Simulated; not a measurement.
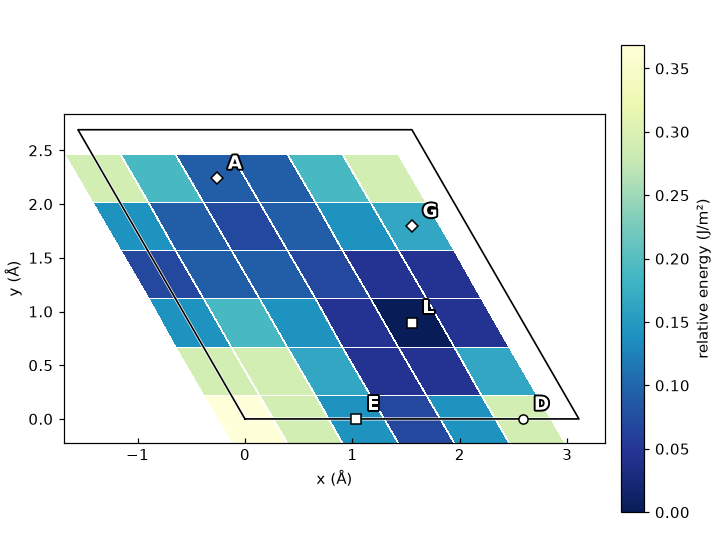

A bilayer of two HfO₂ sheets of the 1H type, the upper one turned by 180 degrees about the normal (6 atoms in the cell). The upper layer of a bilayer is slid over the lower one; relaxed at each slide: nothing; the origin of the map has O6 above O2; the distance between the facing planes is held at 2.55 Å. Places are given modulo a cell vector. The map is drawn in real space over the plane of the slide. Grid: 6 × 6 points; 10 points were computed and 26 follow by symmetry. All energies are given in J/m² relative to the lowest grid point. At a held distance the lowest stacking need not be the one that binds best once the distance relaxes. Theory: DFT PBE+D3(BJ), scalar-relativistic, plane waves, PAW. Settings: cutoff 420 eV, k-mesh 9×9×1, gaussian smearing 0.05 eV, no spin polarisation.

Drawn: one coloured cell a grid point, the outline of one cell of the plane, lettered points.

### Rank the lettered points by energy, lowest first.

L (0.000 J/m²), A (0.093 J/m²), E (0.141 J/m²), G (0.165 J/m²), D (0.290 J/m²).

### What kind of point is each of E, G, L: minimum, saddle, maximum or slope?

E: on a slope; G: on a slope; L: minimum. (In these two coordinates alone; a stationary point may lie a little off the grid point.)

Time and hardware: the run behind this (6 atoms in its input) took 2.1 min of wall time on one thread of Intel Xeon 6975P-C (Granite Rapids). Launch command: `dft run input.yaml --threads 1 --pin off --max-ram 3072MiB --backend cpu --events-out ev --progress --plain --runs-dir out`. The host was shared with other jobs. The program was a development build.
